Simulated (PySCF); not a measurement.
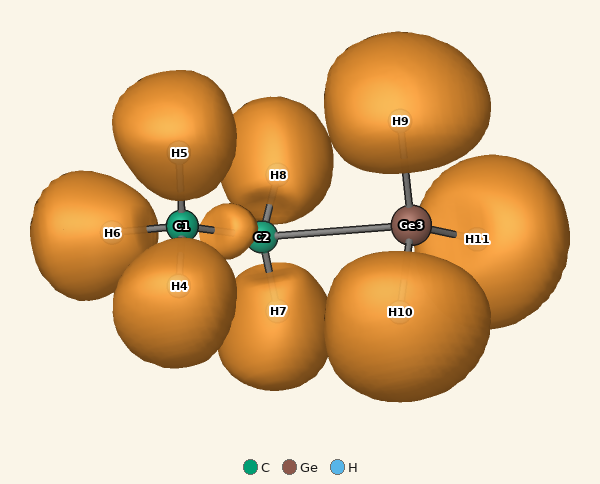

Figure. C2H8Ge (charge +1, doublet). Isosurface of the electron localisation function at 0.85 (orange), seen from one side. Only the valence region is drawn (cores and ρ < 0.01 e/Å³ removed).

Geometry: PBE0-D3(BJ)/ma-def2-SVP.

Computed with DFT single point, gas phase, functional wB97X in PySCF 2.14.0, density-fitted response routines.

```yaml
atoms:
  - { symbol: C, position_ang: [-1.2608, 0.6721, -0.1611] }
  - { symbol: C, position_ang: [-0.5275, -0.5960, -0.1454] }
  - { symbol: Ge, position_ang: [1.6832, -0.1901, 0.2515] }
  - { symbol: H, position_ang: [-1.2788, 1.1970, 0.8054] }
  - { symbol: H, position_ang: [-0.9840, 1.3454, -0.9857] }
  - { symbol: H, position_ang: [-2.3268, 0.3908, -0.3600] }
  - { symbol: H, position_ang: [-0.6338, -1.2577, 0.7282] }
  - { symbol: H, position_ang: [-0.3324, -1.1061, -1.1015] }
  - { symbol: H, position_ang: [1.9684, 0.6917, -0.9609] }
  - { symbol: H, position_ang: [1.5445, 0.4895, 1.6109] }
  - { symbol: H, position_ang: [2.1701, -1.6355, 0.2180] }
```

Identify the bonds, lone pairs and shells in this picture.

At this value the surface marks out one region between bonded C–C atoms (shared pairs) and eight regions around hydrogen nuclei.

Values along some short contacts:
C–C (1.46 Å): the ELF peaks at about 0.95 between the atoms; a covalent bond. C–Ge (2.28 Å): the ELF peaks at about 0.80 in the valence shell of C, 0.8 Å from its nucleus, and is about 0.65 at the midpoint.

The PySCF run behind this (11 atoms in its input) needed 16 s of wall time on one thread of Arm Neoverse V1, with a peak memory of 0.69 GiB. The host was shared with other jobs, which can slow a run.
